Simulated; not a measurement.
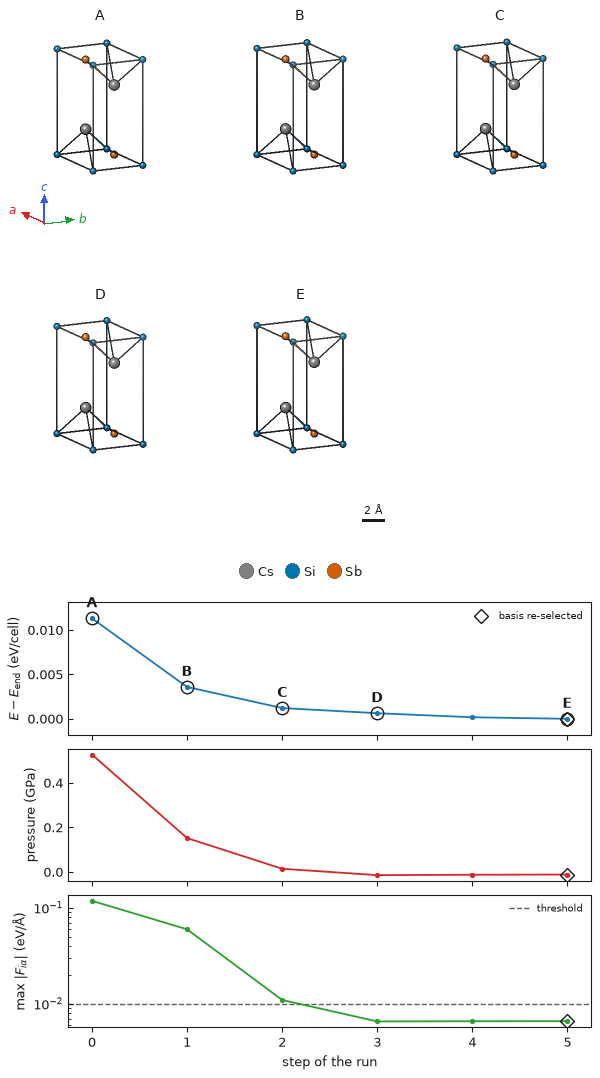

Frames of a relaxation of a crystal of Cs₂SiSb₂ (built on the Li2ZrN2-164 type type), marked on the history of the run. The picture is a ball-and-stick view of the cell of the calculation, seen from a free direction.

Level of theory: DFT, r2SCAN+rVV10, plane waves, PAW. Set-up: plane-wave cutoff 500 eV; k-point mesh 6 × 6 × 2; occupations fermi dirac; smearing width 0.03 eV; no spin polarisation; cell and atoms relaxed; force threshold 0.01 eV/Å; at most 120 steps.

> What happens along the run?

The largest moves relative to the cell, 0.013 Å, are those of Sb atoms. Largest moves by element: Sb 0.013 Å, Cs 0.008 Å. Si stays in place. Cell: a = b 4.873 → 4.897 Å (+0.5 %), c 11.246 → 11.489 Å (+2.2 %). Volume +3.2 %. Among the contacts that change: Cs–Sb 3.843 → 3.906 Å, Cs–Si 4.175 → 4.227 Å, Cs–Sb 3.650 → 3.696 Å, Sb–Sb 3.197 → 3.213 Å. The space group stays P-3m1 (No. 164). After 4 accepted moves (5 points after the start) the energy has fallen by 11.3 meV per cell of the calculation. Largest force component: 0.12 eV/Å at the start, 0.0066 eV/Å at the end. The pressure goes from 0.53 to −0.01 GPa. The SCF was repeated once at an unchanged geometry on a basis and grid sized afresh for the cell, which shifted the energy by 0.2 meV per cell of the calculation at most. From step 0 to 1: volume +1.3 %, energy −7.7 meV per cell of the calculation. From step 1 to 2: volume +0.8 %, energy −2.4 meV per cell of the calculation. From step 2 to 3: volume +0.4 %, energy −0.6 meV per cell of the calculation. From step 3 to 5: Cs atoms move most (0.02 Å), volume +0.6 %, energy −0.6 meV per cell of the calculation.

```tsv
step	E − E(0), meV/atom	largest force component, eV/Å	pressure, GPa	volume, Å³/atom	note
0	0.00	0.1181	0.53	46.253	
1	-1.55	0.0596	0.15	46.876	
2	-2.02	0.0109	0.01	47.239	
3	-2.14	0.0065	-0.01	47.417	
4	-2.23	0.0066	-0.01	47.718	
5	-2.27	0.0066	-0.01	47.718	same geometry, new basis
```

The r2SCAN+rVV10 relaxation behind this (5 atoms in its input) took 89 s of wall time on 2 threads of Arm Neoverse V2, with a peak memory of 1.3 GiB. Command: `dft run input.yaml --threads 2 --pin off --max-ram 2211MiB --backend cpu --events-out ev --progress --plain --runs-dir out`. The host was shared, so the time is rough. The program was a development build.
